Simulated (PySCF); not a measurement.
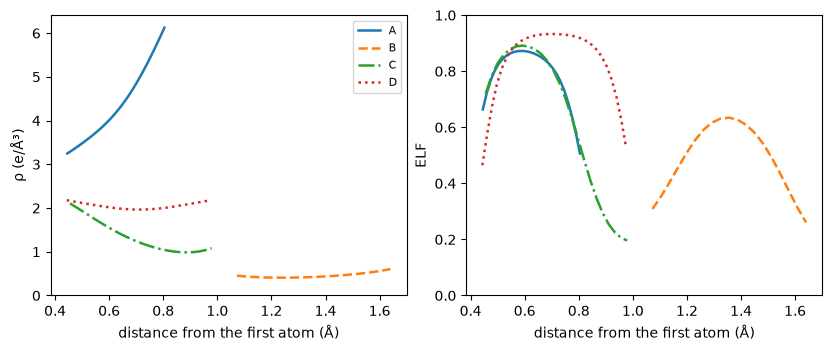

C₈H₈CrGeO₃ (CrCp(GeH3)(CO)3). Electron density and electron localisation function along straight lines between neighbouring atoms. The curves leave out the atomic cores.

Geometry: PBE0-D3(BJ)/def2-SVP.

These are results of PBE0/def2-SVPD, SCF density, gas phase in PySCF, not measurements.

```xyz
21

Cr   -0.3803    0.0070   -0.3070
C    -1.3508    0.7591    1.4634
C     0.0212    1.1185    1.5170
C     0.7883   -0.0783    1.5446
C    -0.1091   -1.1790    1.5003
C    -1.4308   -0.6655    1.4514
H    -2.1920    1.4499    1.4393
H     0.4215    2.1310    1.5381
H     1.8723   -0.1415    1.6298
H     0.1718   -2.2311    1.5080
H    -2.3446   -1.2563    1.4170
Ge    1.9772   -0.0021   -1.2068
H     2.7308   -1.2636   -0.7177
H     2.7469    1.2239   -0.6562
H     2.0840    0.0326   -2.7455
C    -0.1126    1.5193   -1.2901
O     0.0101    2.5070   -1.8698
C    -1.9696    0.0222   -1.1966
O    -2.9855    0.0318   -1.7332
C    -0.1255   -1.4940   -1.3117
O    -0.0101   -2.4752   -1.9039
```

Which curve belongs to which contact (Cr–Ge, C–C, C–Cr and C–O)? The first atom named is at distance zero.

Answer. Curve A: C–O (1.15 Å): ρ is about 3.9 e/Å³ halfway; the ELF peaks at about 0.85 between the atoms: a short, multiple covalent bond. Curve B: Cr–Ge (2.52 Å): ρ at the midpoint is about 0.41 e/Å³; the ELF peaks at about 0.65 between the atoms. Curve C: C–Cr (1.82 Å): ρ at the midpoint is about 0.99 e/Å³; the ELF peaks at about 0.90 in the valence shell of C, 0.6 Å from its nucleus, and is about 0.25 at the midpoint. Curve D: C–C (1.42 Å): ρ is about 2 e/Å³ halfway; the ELF peaks at about 0.95 between the atoms: a covalent bond.

The TDDFT PBE0/def2-SVPD run behind this (21 atoms in its input) took 2.6 min (wall time) on 2 threads of AMD EPYC 7B13, with a peak memory of 2.8 GiB. The host was shared, so the time is rough.
